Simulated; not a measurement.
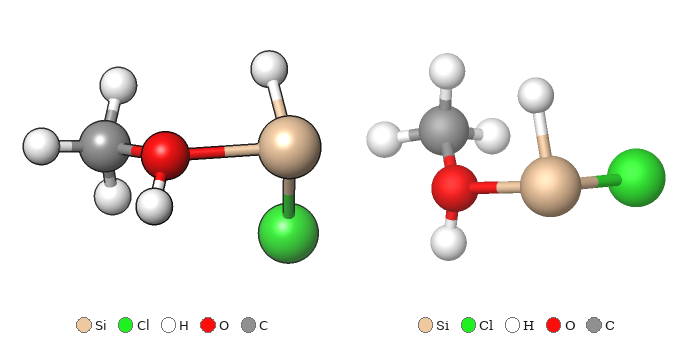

The same structure drawn twice, from different directions.

The computed structure is the end point of a PBE0-D4/def2-TZVP optimisation.

### Which formula does it have?

CH₅ClOSi, 9 atoms: 1 carbon, 5 hydrogen, 1 chlorine, 1 oxygen and 1 silicon.

### How many sets of symmetry-equivalent atoms are there?

9: 1 Si, 1 Cl, 1 H, 1 O, 1 C, 1 H, 1 H, 1 H, 1 H.

### Count the bonded pairs by element.

3 C–H, 1 Cl–Si, 1 C–O, 1 O–Si, 1 O–H, 1 Si–H. Sticks follow a distance rule.

### What is the point group of this geometry?

C1.

Run time: the PBE0-D4/def2-TZVP run behind this (9 atoms in its input) needed 30 s of wall time on 4 threads (processor not recorded). The program was a development build.
